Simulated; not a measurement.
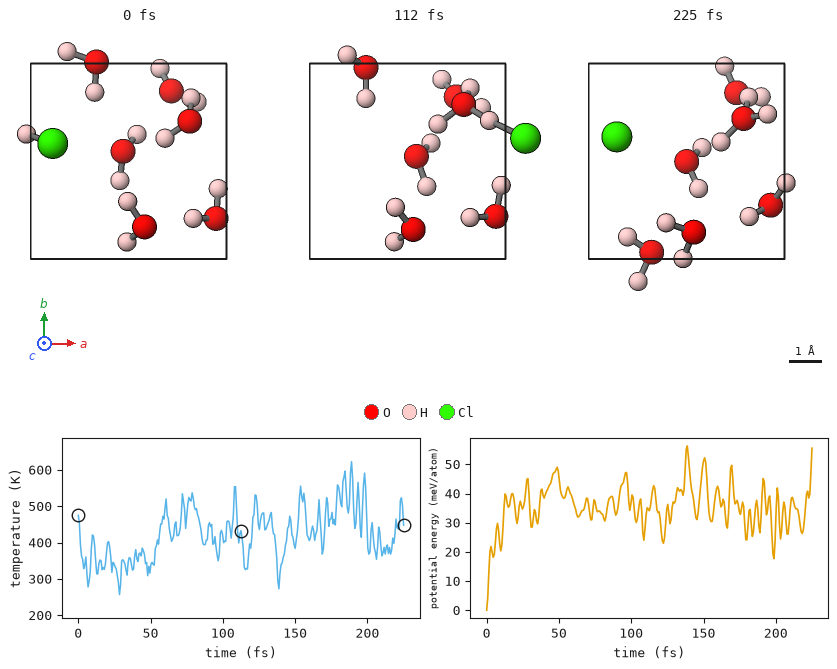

A Born-Oppenheimer molecular dynamics run of a periodic cell with 6 H2O + 1 HCl at 1.039 g/cm³, 225 fs long. Frames and the history of the run. The picture is a ball-and-stick view of the simulation cell, seen along the c axis. Atoms that leave the cell re-enter on the other side.

These are results of DFT PBE-D3(BJ), scalar-relativistic, plane waves, PAW, not measurements. Run with plane-wave cutoff 420 eV; k-point mesh 1 × 1 × 1; Fermi-Dirac smearing 0.02 eV; low-accuracy preset; Langevin thermostat (NVT); set temperature 500 K; time step 0.75 fs; friction 0.02 per fs.

Input file:
```yaml
accuracy: low
crystal:
  lattice:
    - [6.135792, 0.0, 0.0]
    - [0.0, 6.135792, 0.0]
    - [0.0, 0.0, 6.135792]
  atoms:
    - { symbol: O, position: [0.80814868, 0.70067249, 0.58789362] }
    - { symbol: H, position: [0.68154751, 0.61379134, 0.53818415] }
    - { symbol: H, position: [0.81485585, 0.8192937, 0.48075614] }
    - { symbol: O, position: [0.57698124, 0.16034947, 0.81937255] }
    - { symbol: H, position: [0.49105548, 0.29044172, 0.849363] }
    - { symbol: H, position: [0.48709532, 0.08338377, 0.70601765] }
    - { symbol: O, position: [0.71423, -0.14431218, 0.15313025] }
    - { symbol: H, position: [0.65607013, -0.02972748, 0.05378376] }
    - { symbol: H, position: [0.84563006, -0.20100316, 0.07805407] }
    - { symbol: O, position: [0.46711153, 0.54699047, 0.35713792] }
    - { symbol: H, position: [0.53865682, 0.63363063, 0.24005637] }
    - { symbol: H, position: [0.45102718, 0.39733666, 0.306063] }
    - { symbol: O, position: [0.33158307, 1.0035709, 0.48932089] }
    - { symbol: H, position: [0.32225507, 0.8491304, 0.45401466] }
    - { symbol: H, position: [0.18122873, 1.05705888, 0.51213772] }
    - { symbol: O, position: [0.94271043, 0.20360841, 0.53930275] }
    - { symbol: H, position: [0.95396863, 0.35598214, 0.49636652] }
    - { symbol: H, position: [0.82588214, 0.20395231, 0.65089584] }
    - { symbol: Cl, position: [0.10750177, 0.58688142, 0.93379778] }
    - { symbol: H, position: [-0.02674934, 0.63500472, 0.76238688] }
basis:
  ecutwfc: 420.0
kpoints:
  mp_grid: { grid: [1, 1, 1] }
hamiltonian:
  xc: pbe
  dispersion: d3bj
scf:
  occupations: { method: fermi_dirac, width: 0.02 }
  lower_state_search: "off"
md:
  timestep: 0.75
  n_steps: 300
  ensemble: nvt_langevin
  temperature: 500.0
  initial_velocities: maxwell_boltzmann
  seed: 193455
  friction: 0.02
```

Run as
```bash
dft run input.yaml --threads 1 --pin off --max-ram 3072MiB --backend cpu --events-out ev --progress --plain --runs-dir out
```

Question: What do the frames and curves show?

Answer: Over the second half the temperature averages 446 K (spread ±67 K). The potential energy in the second half lies on average 36.0 meV per atom above the first frame. In the second half of the run the atoms are, in the root-mean-square, this far from where they began (common drift taken out): H 0.62 Å, Cl 0.49 Å, O 0.46 Å. The heavy atoms stay within a fraction of a molecule's size of their starting places; so short a run doesn't tell a liquid from a solid.

Limits of the set-up: the program's low-accuracy preset was used; the periodic images lie only 6.1 Å apart, so the values are limited by the cell's size.

The run took 6.3 min on 1 thread of Arm Neoverse V1 (shared host), peak memory 0.33 GiB.
